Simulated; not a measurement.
## Run report: SiBr$_{4}$ (charge +1), geometry relaxation

SiBr$_{4}$, charge +1, multiplicity 2, computed with HF/STO-3G, UHF.

The geometry was optimised with HF/STO-3G. Figures and captions count atoms from 1; the log counts them from 0 in places.

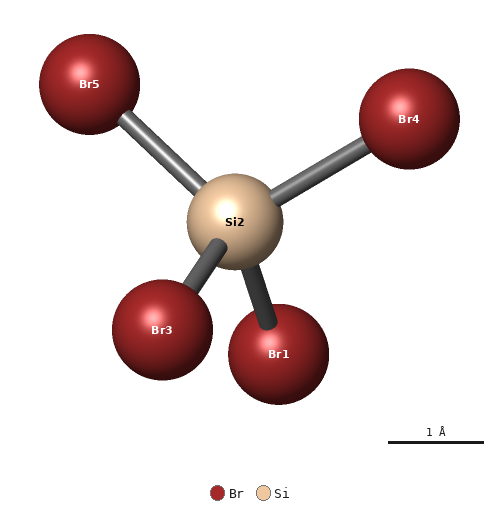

Figure 1. The starting structure (ball-and-stick view, seen at a tilt; atoms are numbered from 1 in the order of the input).

## The input
```yaml
crystal:
  periodic: [false, false, false]
  atoms:
    - {symbol: Br, position_ang: [-1.206842, 0.111094, 1.846284]}
    - {symbol: Si, position_ang: [0.000005, -0.000005, -0.000031]}
    - {symbol: Br, position_ang: [1.850885, -1.137445, 0.397699]}
    - {symbol: Br, position_ang: [-1.162852, -1.015045, -1.579647]}
    - {symbol: Br, position_ang: [0.518793, 2.041392, -0.664315]}
basis:
  gaussian:
    orbitals: STO-3G
relax: {}
magnetization:
  spin_polarized: true
  initial_magnetization: 1
total_charge: 1
hamiltonian:
  xc: hf
```

Machine: 1 thread of Arm Neoverse V1, 24 GiB of memory available, shared host.

Run as:
```bash
dft run input.yaml --threads 1 --pin off --max-ram 3480MiB --events-out events.jsonl --progress --plain --runs-dir runs
```

## The program's output
```
The last accepted step is kept in runs//last_step.txt (removed where the run ends without a failure and the disk answers)
Functional definition: HF
  name "HF"
  exchange = exact_x
  correlation = 0
833 factors; integrals over basis functions are off by at most 6.5e-6 eV
mean field evaluation 1: about -284739.1342 eV, gradient 2.1e1 eV
mean field evaluation 2: about -284739.1608 eV, gradient 2.1e1 eV
mean field evaluation 4: about -284743.3478 eV, gradient 7.9e-1 eV
mean field evaluation 8: about -284743.3377 eV, gradient 3.8e-1 eV
mean field evaluation 16: about -284744.1559 eV, gradient 2.2e-2 eV
mean field evaluation 32: about -284744.1559 eV, gradient 1.5e-2 eV
mean field evaluation 64: about -284744.1559 eV, gradient 8.1e-3 eV
mean field evaluation 96: about -284743.2937 eV, gradient 1.6e0 eV
mean field evaluation 128: about -284743.5506 eV, gradient 9.7e-1 eV
mean field evaluation 160: about -284743.2799 eV, gradient 6.6e-1 eV
mean field evaluation 192: about -284738.9072 eV, gradient 2.1e1 eV
mean field evaluation 224: about -284744.1560 eV, gradient 1.9e-4 eV
mean field evaluation 256: about -284744.1560 eV, gradient 1.9e-4 eV
mean field evaluation 288: about -284743.5462 eV, gradient 4.0e-1 eV
mean field evaluation 320: about -284743.4501 eV, gradient 2.2e-1 eV
mean field evaluation 352: about -284743.0268 eV, gradient 9.4e-1 eV
mean field evaluation 384: about -284743.4382 eV, gradient 4.7e-3 eV
mean field -284744.15602614 eV, -10464.1547274395 hartree, gradient 1.2e-10 eV, S^2 0.752928; 5 other end points of the search recorded, 0 dependent functions left out
the calculation of the forces begins
reference -284744.15602614 eV, -10464.1547274395 hartree; 77, 76 occupied and 4, 5 virtual orbitals, 833 factors
relax step   1: F+E_penalty+E_count = -284744.15602614 eV  Δ(F+E_penalty+E_count) = +0.000e0 eV  max|allowed force component| = 4.461e0 eV/Å  Δτ_max = 0.0000 Å  (965 SCF iters, accepted)
these checks for a lower state are left out or cut short: starts, cluster_reference, orbital_swaps, neighbouring_geometries, increment
833 factors; integrals over basis functions are off by at most 7.1e-6 eV
mean field -284744.78176370 eV, -10464.1777228707 hartree, gradient 7.0e-9 eV, S^2 0.752548; 1 other end points of the search recorded, 0 dependent functions left out
the calculation of the forces begins
reference -284744.78176370 eV, -10464.1777228707 hartree; 77, 76 occupied and 4, 5 virtual orbitals, 833 factors
relax step   2: F+E_penalty+E_count = -284744.78176370 eV  Δ(F+E_penalty+E_count) = -6.257e-1 eV  max|allowed force component| = 9.702e-1 eV/Å  Δτ_max = 0.1965 Å  (105 SCF iters, accepted)
these checks for a lower state are left out or cut short: starts, cluster_reference, orbital_swaps, neighbouring_geometries, increment
833 factors; integrals over basis functions are off by at most 7.2e-6 eV
mean field evaluation 416: about -284744.8491 eV, gradient 2.4e-5 eV
mean field -284744.84905796 eV, -10464.1801958893 hartree, gradient 6.9e-9 eV, S^2 0.752767; 0 other end points of the search recorded, 0 dependent functions left out
the calculation of the forces begins
reference -284744.84905796 eV, -10464.1801958893 hartree; 77, 76 occupied and 4, 5 virtual orbitals, 833 factors
relax step   3: F+E_penalty+E_count = -284744.84905796 eV  Δ(F+E_penalty+E_count) = -6.729e-2 eV  max|allowed force component| = 8.682e-2 eV/Å  Δτ_max = 0.0515 Å  (82 SCF iters, accepted)
these checks for a lower state are left out or cut short: starts, cluster_reference, orbital_swaps, neighbouring_geometries, increment
833 factors; integrals over basis functions are off by at most 7.2e-6 eV
mean field -284744.85070272 eV, -10464.1802563332 hartree, gradient 5.4e-9 eV, S^2 0.752790; 0 other end points of the search recorded, 0 dependent functions left out
the calculation of the forces begins
reference -284744.85070272 eV, -10464.1802563332 hartree; 77, 76 occupied and 4, 5 virtual orbitals, 833 factors
relax step   4: F+E_penalty+E_count = -284744.85070272 eV  Δ(F+E_penalty+E_count) = -1.645e-3 eV  max|allowed force component| = 1.770e-2 eV/Å  Δτ_max = 0.0199 Å  (79 SCF iters, accepted)
these checks for a lower state are left out or cut short: starts, cluster_reference, orbital_swaps, neighbouring_geometries, increment
833 factors; integrals over basis functions are off by at most 7.2e-6 eV
mean field -284744.85081773 eV, -10464.1802605597 hartree, gradient 1.1e-8 eV, S^2 0.752795; 0 other end points of the search recorded, 0 dependent functions left out
the calculation of the forces begins
reference -284744.85081773 eV, -10464.1802605597 hartree; 77, 76 occupied and 4, 5 virtual orbitals, 833 factors
relax step   5: F+E_penalty+E_count = -284744.85081773 eV  Δ(F+E_penalty+E_count) = -1.150e-4 eV  max|allowed force component| = 8.669e-3 eV/Å  Δτ_max = 0.0070 Å  (68 SCF iters, accepted)
833 factors; integrals over basis functions are off by at most 7.2e-6 eV
mean field evaluation 448: about -284744.8290 eV, gradient 4.0e-1 eV
mean field evaluation 480: about -284744.8467 eV, gradient 1.9e-1 eV
mean field evaluation 512: about -284743.7529 eV, gradient 5.0e-2 eV
mean field evaluation 544: about -284741.5810 eV, gradient 4.9e0 eV
```

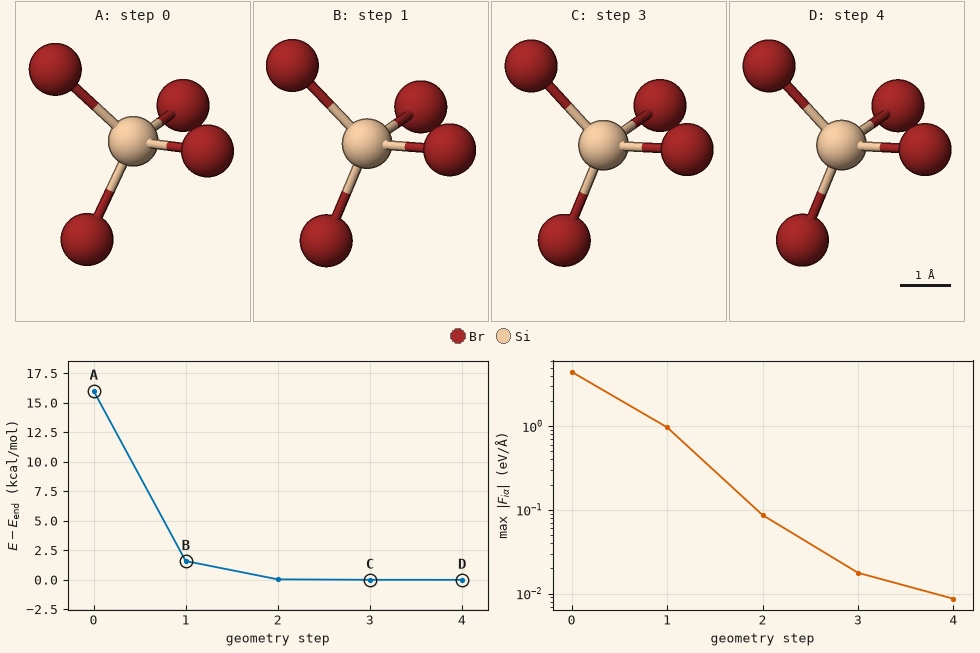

Figure 2. Frames of the relaxation (ball-and-stick view, seen at a tilt) above the curves, on which the letters mark them (the first geometry is step 0 here and step 1 in the log).

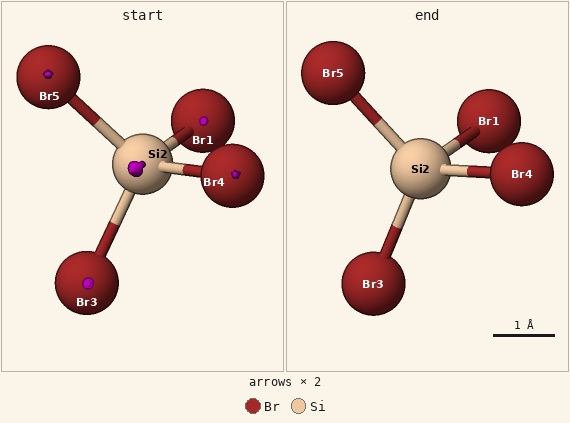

Figure 3. Before (left) and after (right) the relaxation, at one scale (ball-and-stick view, seen at a tilt). The pink arrows give the displacements, magnified 2 times. The atom that moves furthest after the best rigid fit is Si2 (0.26 Å). Largest moves by element: Si 0.26 Å, Br 0.11 Å. Distances before and after: Br1–Si2 2.209 → 2.524 Å, Si2–Br3 2.209 → 2.178 Å. Among the angles that change: Br1–Si2–Br3 109.5° → 99.3°, Br1–Si2–Br4 109.5° → 101.7°, Br3–Si2–Br4 109.5° → 116.6°. After 4 geometry steps the energy has fallen by 16.0 kcal/mol. The largest force component goes from 4.5 to 0.0087 eV/Å. (Atoms are counted from 1 in the order of the input.)

```
mean field -284744.85081773 eV, -10464.1802605597 hartree, gradient 3.4e-6 eV, S^2 0.752795; 4 other end points of the search recorded, 0 dependent functions left out
the calculation of the forces begins
reference -284744.85081773 eV, -10464.1802605597 hartree; 77, 76 occupied and 4, 5 virtual orbitals, 833 factors
Total energy: -284744.85081773 eV, -10464.1802605597 hartree
Atom 0 at    -1.216257     0.097135     1.910115 Å, force     0.000349     0.000557    -0.002435 eV/Å
Atom 1 at     0.133891    -0.007683    -0.220325 Å, force    -0.004967     0.004725    -0.006702 eV/Å
Atom 2 at     1.836400    -1.160093     0.499941 Å, force     0.002263    -0.001470     0.000754 eV/Å
Atom 3 at    -1.239062    -1.031456    -1.564062 Å, force     0.004903     0.004857     0.006205 eV/Å
Atom 4 at     0.485017     2.102088    -0.625679 Å, force    -0.002548    -0.008670     0.002177 eV/Å
Dipole moment:    -0.351863     0.035067     0.529367 e Å
```

## Trajectory as extended XYZ (Å, eV, eV/Å), 5 frames, from step=1 to step=5
```
5
Properties=species:S:1:pos:R:3:forces:R:3 step=1 energy=-284744.15603
Br   -1.2068    0.1111    1.8463   -1.8644   0.1123   3.0541
Si    0.0000    0.0000    0.0000    2.6414  -0.1196  -4.4611
Br    1.8509   -1.1374    0.3977   -0.3294   0.0342   0.4912
Br   -1.1629   -1.0150   -1.5796   -0.1724   0.0791   0.4855
Br    0.5188    2.0414   -0.6643   -0.2752  -0.1060   0.4304
5
Properties=species:S:1:pos:R:3:forces:R:3 step=2 energy=-284744.78176
Br   -1.1860    0.0913    1.8752   -0.4072   0.0286   0.6512
Si    0.0922    0.0010   -0.1735    0.8437  -0.1713  -0.9702
Br    1.8462   -1.1679    0.5078   -0.5660   0.3595  -0.1613
Br   -1.2453   -1.0419   -1.5780    0.2627   0.2519   0.3480
Br    0.4928    2.1175   -0.6315   -0.1331  -0.4688   0.1323
5
Properties=species:S:1:pos:R:3:forces:R:3 step=3 energy=-284744.84906
Br   -1.2058    0.0902    1.9141   -0.0581   0.0168   0.0507
Si    0.1246   -0.0047   -0.2132    0.0663  -0.0169  -0.0651
Br    1.8268   -1.1559    0.5033    0.0668  -0.0455   0.0297
Br   -1.2319   -1.0264   -1.5697   -0.0729  -0.0413  -0.0270
Br    0.4863    2.0967   -0.6345   -0.0021   0.0868   0.0116
5
Properties=species:S:1:pos:R:3:forces:R:3 step=4 energy=-284744.85070
Br   -1.2206    0.1008    1.9059    0.0027  -0.0068   0.0177
Si    0.1352   -0.0089   -0.2188    0.0098  -0.0037  -0.0063
Br    1.8406   -1.1612    0.4958   -0.0144   0.0063   0.0054
Br   -1.2394   -1.0317   -1.5606   -0.0033  -0.0057  -0.0107
Br    0.4842    2.1009   -0.6224    0.0052   0.0099  -0.0061
5
Properties=species:S:1:pos:R:3:forces:R:3 step=5 energy=-284744.85082
Br   -1.2163    0.0971    1.9101    0.0003   0.0006  -0.0024
Si    0.1339   -0.0077   -0.2203   -0.0050   0.0047  -0.0067
Br    1.8364   -1.1601    0.4999    0.0023  -0.0015   0.0008
Br   -1.2391   -1.0315   -1.5641    0.0049   0.0049   0.0062
Br    0.4850    2.1021   -0.6257   -0.0025  -0.0087   0.0022
```

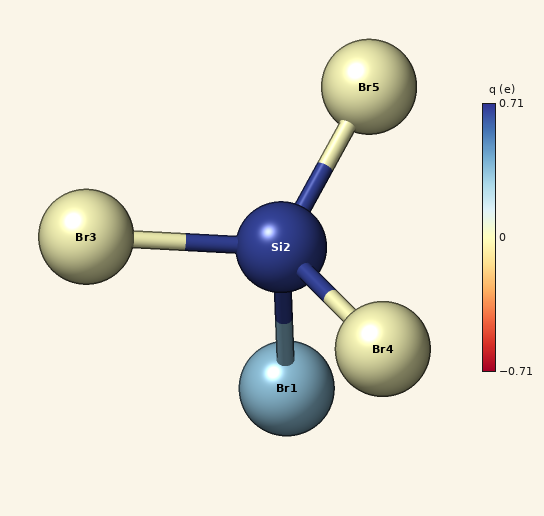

Figure 4. Mulliken charges, as the colour of each atom (ball-and-stick view, seen at a tilt; atoms are numbered from 1 in the order of the input). By element: Br −0.01 to +0.35 and Si +0.68 e.

## Key numbers

| quantity | value |
| --- | --- |
| outcome | converged |
| total energy | −10464.180261 hartree |
| basis functions | 81 |
| largest force | 0.010 eV/Å |
| ⟨S²⟩ | 0.753 |
| SCF solution under orbital rotations | stable |
| wall time | 4.1 min |
| peak memory | 0.74 GiB |
